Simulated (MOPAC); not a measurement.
**Geometry relaxation of C₂H₂S₂**

C₂H₂S₂, computed with RM1, RHF (MOPAC 23.2.5).

The geometry comes from this level: GFN2-xTB.

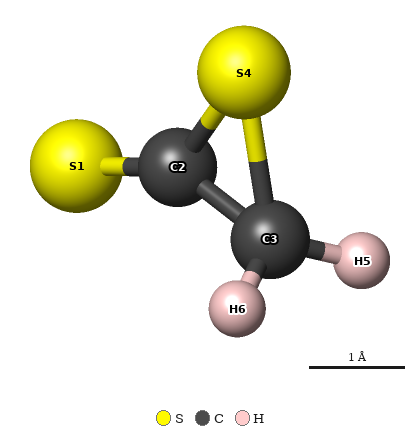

Figure 1. The input geometry (ball-and-stick view, seen at a tilt; atoms are numbered from 1 in the order of the input). Bond lengths as drawn: C–C 1.45 Å, C–H 1.08 Å and C–S 1.59 to 1.84 Å.

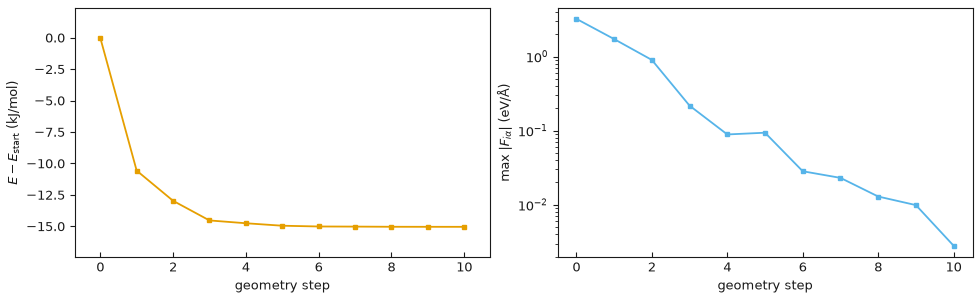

Figure 2. Progress of the relaxation, step by step (steps are counted from 0).

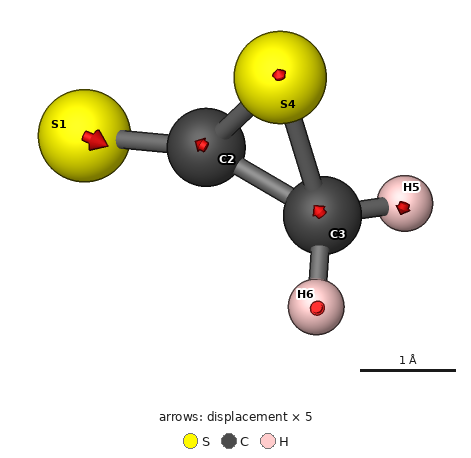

Figure 3. The starting structure with the displacements as red arrows, magnified 5 times (ball-and-stick view, seen at a tilt). The two geometries are laid on each other by the best rigid fit. Over 10 geometry steps the energy falls by 15.0 kJ/mol. Largest force component: 3.2 eV/Å at the start, 0.0028 eV/Å at the end. S1 moves most after the best rigid fit: 0.060 Å. Largest moves by element: S 0.060 Å, C 0.030 Å, H 0.028 Å. Distances before and after: S1–C2 1.593 → 1.513 Å, C2–S4 1.724 → 1.751 Å, C3–H5 1.083 → 1.094 Å, C2–C3 1.454 → 1.458 Å. Among the angles that change: H5–C3–H6 114.9° → 110.3°, S4–C3–H5 115.6° → 117.9°. (Atoms are counted from 1 in the order of the input.)

The input that produced these results follows, with the program's output.

**The input (mopac_ase.py)**
```python
from ase.calculators.mopac import MOPAC
from ase.vibrations import Vibrations
from ase.optimize import GPMin
from ase import Atoms

atoms = Atoms(
    ['S', 'C', 'C', 'S', 'H', 'H'],
    positions=[
        [-0.491970, -2.236850, 0.251050],
        [-0.385950, -0.674190, -0.040310],
        [0.397110, 0.545270, 0.074170],
        [-1.241820, 0.644370, -0.748450],
        [1.254650, 0.683860, -0.572850],
        [0.467980, 1.037560, 1.036390],
    ],
)
mopac = MOPAC(label="job", method="RM1", task="1SCF GRADIENTS AUX(PRECISION=6) THREADS=1", charge=0, relscf=0.01)
atoms.calc = mopac
opt = GPMin(atoms, trajectory="opt.traj")
done = opt.run(fmax=0.005, steps=150)
print("converged:", done)
epot = atoms.get_potential_energy()
print("energy / eV: %.6f" % epot)
print("forces (eV/A):")
for sym, f in zip(atoms.get_chemical_symbols(), atoms.get_forces()):
    print(f"{sym:2s} {f[0]:10.5f} {f[1]:10.5f} {f[2]:10.5f}")
print("final positions (A):")
for atom in atoms:
    print(f"{atom.symbol:2s} {atom.x:11.6f} {atom.y:11.6f} {atom.z:11.6f}")
vib = Vibrations(atoms, name="vib", delta=0.01)
vib.run()
vib.summary()
```

Run as:
```bash
export ASE_MOPAC_COMMAND="mopac PREFIX.mop > /dev/null 2>&1"
python mopac_ase.py
```

**Log**
```
Step          Energy          fmax
GPMin:    0         2.589997        3.291185
GPMin:    1         2.480491        1.755707
GPMin:    2         2.455613        1.203855
GPMin:    3         2.439421        0.263144
GPMin:    4         2.437104        0.101964
GPMin:    5         2.435065        0.103775
GPMin:    6         2.434435        0.032210
GPMin:    7         2.434339        0.025489
GPMin:    8         2.434199        0.017397
GPMin:    9         2.434167        0.012453
GPMin:   10         2.434151        0.003485
converged: True
energy / eV: 2.434151
forces (eV/A):
S    -0.00033    0.00124    0.00002
C     0.00101    0.00238   -0.00004
C     0.00130    0.00242   -0.00005
S    -0.00206   -0.00280   -0.00022
H     0.00073   -0.00207   -0.00160
H    -0.00065   -0.00117    0.00189
final positions (A):
S    -0.467215   -2.181869    0.251389
C    -0.400635   -0.699279   -0.042066
C     0.372002    0.532261    0.064785
S    -1.262988    0.645425   -0.759068
H     1.265915    0.677865   -0.548648
H     0.492920    1.025617    1.033608
---------------------
  #    meV     cm^-1
---------------------
  0    1.2i      9.8i
  1    0.3i      2.2i
  2    0.3i      2.1i
  3    0.0i      0.1i
  4    0.0       0.2
  5    0.0       0.3
  6   37.3     300.9
  7   48.8     393.4
  8   61.8     498.4
  9   79.8     643.3
 10  102.6     827.9
 11  113.1     912.2
 12  118.0     951.8
 13  134.9    1087.7
 14  159.4    1285.4
 15  194.6    1569.2
 16  379.6    3061.9
 17  382.5    3085.3
---------------------
Zero-point energy: 0.906 eV
```

**Trajectory as extended XYZ (Å, eV, eV/Å), 11 frames, from step=0 to step=10**
```
6
Properties=species:S:1:pos:R:3:forces:R:3 step=0 energy=2.59000
S    -0.4920   -2.2369    0.2510    0.3201   3.0843  -0.5200
C    -0.3860   -0.6742   -0.0403   -0.3608  -3.2280   0.5307
C     0.3971    0.5453    0.0742   -0.3740  -0.2485  -0.1270
S    -1.2418    0.6444   -0.7484   -0.3205   0.1030  -0.1794
H     1.2547    0.6839   -0.5728    0.4404   0.1109  -0.0036
H     0.4680    1.0376    1.0364    0.2948   0.1783   0.2994
6
Properties=species:S:1:pos:R:3:forces:R:3 step=1 energy=2.48049
S    -0.4822   -2.1870    0.2450   -0.0425  -0.9459   0.1876
C    -0.3886   -0.7262   -0.0303    0.1620   1.7224  -0.2992
C     0.3684    0.5263    0.0644    0.4474   0.1486   0.1853
S    -1.2616    0.6531   -0.7600    0.1782  -0.3061   0.1540
H     1.2783    0.6886   -0.5704   -0.6802  -0.1714   0.5141
H     0.4857    1.0451    1.0514   -0.0649  -0.4476  -0.7419
6
Properties=species:S:1:pos:R:3:forces:R:3 step=2 energy=2.45561
S    -0.4868   -2.1942    0.2443    0.0728  -0.0088   0.0385
C    -0.3903   -0.7136   -0.0338    0.3180   0.9005  -0.0441
C     0.3923    0.5411    0.0728   -0.8259  -0.8488  -0.2161
S    -1.2469    0.6445   -0.7510    0.0120  -0.1217   0.0325
H     1.2583    0.6847   -0.5691    0.2343   0.0284   0.0460
H     0.4734    1.0377    1.0368    0.1888   0.0503   0.1432
6
Properties=species:S:1:pos:R:3:forces:R:3 step=3 energy=2.43942
S    -0.4835   -2.1865    0.2442    0.0594  -0.0380   0.0381
C    -0.3861   -0.7041   -0.0339   -0.1182  -0.0996  -0.0365
C     0.3791    0.5273    0.0693    0.1459   0.2177   0.0239
S    -1.2503    0.6424   -0.7522   -0.1975   0.0333  -0.1040
H     1.2611    0.6847   -0.5631    0.0048  -0.0343   0.1410
H     0.4797    1.0362    1.0357    0.1057  -0.0790  -0.0625
6
Properties=species:S:1:pos:R:3:forces:R:3 step=4 energy=2.43710
S    -0.4817   -2.1867    0.2451    0.0534  -0.0171   0.0304
C    -0.3876   -0.7042   -0.0346   -0.0890   0.0160  -0.0472
C     0.3790    0.5289    0.0690   -0.0011   0.0884  -0.0198
S    -1.2553    0.6431   -0.7548   -0.0658  -0.0152  -0.0290
H     1.2623    0.6842   -0.5594    0.0235  -0.0238   0.0882
H     0.4832    1.0347    1.0347    0.0789  -0.0483  -0.0226
6
Properties=species:S:1:pos:R:3:forces:R:3 step=5 energy=2.43506
S    -0.4767   -2.1846    0.2472    0.0379   0.0011   0.0186
C    -0.3918   -0.7018   -0.0373   -0.0939  -0.0070  -0.0436
C     0.3751    0.5304    0.0668   -0.0324   0.0510  -0.0271
S    -1.2633    0.6425   -0.7586    0.0556  -0.0226   0.0320
H     1.2649    0.6828   -0.5502    0.0222  -0.0137  -0.0021
H     0.4917    1.0307    1.0321    0.0106  -0.0088   0.0223
6
Properties=species:S:1:pos:R:3:forces:R:3 step=6 energy=2.43444
S    -0.4734   -2.1839    0.2487    0.0284   0.0092   0.0122
C    -0.3974   -0.7009   -0.0402   -0.0132   0.0110  -0.0083
C     0.3723    0.5331    0.0648    0.0047  -0.0253   0.0073
S    -1.2632    0.6412   -0.7582   -0.0007   0.0246  -0.0058
H     1.2667    0.6817   -0.5473   -0.0041  -0.0122  -0.0142
H     0.4949    1.0289    1.0322   -0.0149  -0.0074   0.0088
6
Properties=species:S:1:pos:R:3:forces:R:3 step=7 energy=2.43434
S    -0.4722   -2.1835    0.2492    0.0222   0.0084   0.0094
C    -0.3984   -0.7005   -0.0408   -0.0052   0.0037  -0.0030
C     0.3724    0.5326    0.0649    0.0057  -0.0112   0.0051
S    -1.2631    0.6418   -0.7583   -0.0034   0.0231  -0.0067
H     1.2666    0.6812   -0.5475   -0.0064  -0.0134  -0.0093
H     0.4946    1.0285    1.0325   -0.0129  -0.0106   0.0046
6
Properties=species:S:1:pos:R:3:forces:R:3 step=8 energy=2.43420
S    -0.4688   -2.1825    0.2507    0.0044   0.0039   0.0019
C    -0.4008   -0.6996   -0.0421    0.0122  -0.0018   0.0061
C     0.3727    0.5316    0.0653   -0.0089   0.0129  -0.0075
S    -1.2631    0.6440   -0.7588    0.0018   0.0092  -0.0009
H     1.2663    0.6795   -0.5482   -0.0040  -0.0127  -0.0018
H     0.4937    1.0271    1.0331   -0.0055  -0.0116   0.0023
6
Properties=species:S:1:pos:R:3:forces:R:3 step=9 energy=2.43417
S    -0.4678   -2.1821    0.2511    0.0010   0.0018   0.0006
C    -0.4009   -0.6994   -0.0421    0.0083   0.0009   0.0037
C     0.3724    0.5318    0.0651   -0.0056   0.0099  -0.0050
S    -1.2631    0.6448   -0.7590    0.0005   0.0023  -0.0001
H     1.2661    0.6787   -0.5484   -0.0013  -0.0080  -0.0016
H     0.4933    1.0263    1.0334   -0.0029  -0.0069   0.0023
6
Properties=species:S:1:pos:R:3:forces:R:3 step=10 energy=2.43415
S    -0.4672   -2.1819    0.2514   -0.0003   0.0012   0.0000
C    -0.4006   -0.6993   -0.0421    0.0010   0.0024   0.0000
C     0.3720    0.5323    0.0648    0.0013   0.0024  -0.0001
S    -1.2630    0.6454   -0.7591   -0.0021  -0.0028  -0.0002
H     1.2659    0.6779   -0.5486    0.0007  -0.0021  -0.0016
H     0.4929    1.0256    1.0336   -0.0006  -0.0012   0.0019
```

**Summary**

- outcome: converged
- heat of formation: 56.13 kcal/mol
- basis functions: 18
- hardware: 1 thread of Arm Neoverse N1, 98 GiB of memory available, shared host
- wall time: 3 s
- peak memory: 0.12 GiB

**Remarks**

Settings chosen away from the usual ones: ase_opt; cycles; fmax; gnorm; opt; relscf_ase. MOPAC's energies along a path are heats of formation.
